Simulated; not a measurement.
# Amorphous 79SiO₂-21Al₂O₃ (mol %): density of states by PBEsol, PBE, r²SCAN and HSE06

Amorphous 79SiO₂-21Al₂O₃ (mol %). The cell has 96 atoms. It was melted and quenched with a classical force field, then relaxed with PBE. The same atoms were then run with PBEsol, PBE, r²SCAN and HSE06, each at the Γ point alone. Each curve has its zero at its own highest filled level.

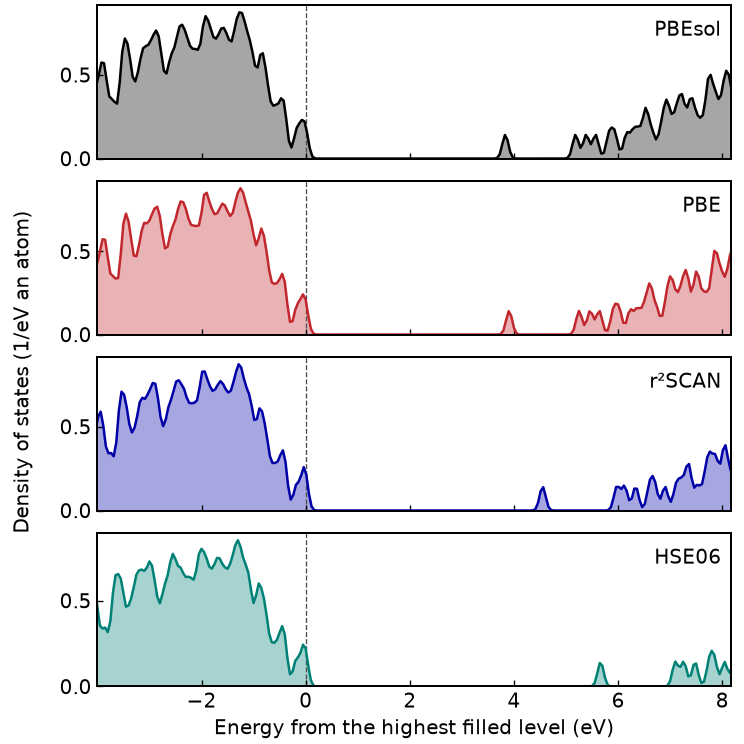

| functional | gap (eV) |
| --- | --- |
| PBEsol | 3.83 |
| PBE | 3.91 |
| r²SCAN | 4.55 |
| HSE06 | 5.66 |

The lone PBEsol peak at 3.8 eV is a single level: the Γ point catches only the bottom of that band here and with the other functionals, and more k-points would fill the empty stretch above it. From PBEsol to HSE06 the gap grows by 1.83 eV, from 3.83 to 5.66 eV.

Values given without a source come from calculations.

Measured cost of the runs behind these results (SCF and DOS, Al6Si11O31, 96 atoms, k-mesh 1×1×1), all on 4 threads of AMD EPYC 9B45 (Zen 5), shared host:

| level | cutoff | wall time |
| --- | --- | --- |
| PBE | 420 eV | 7.4 s |
| HSE06 | 420 eV | 92 s |
| r2SCAN | 500 eV | 18 s |
| PBEsol | 420 eV | 6.8 s |
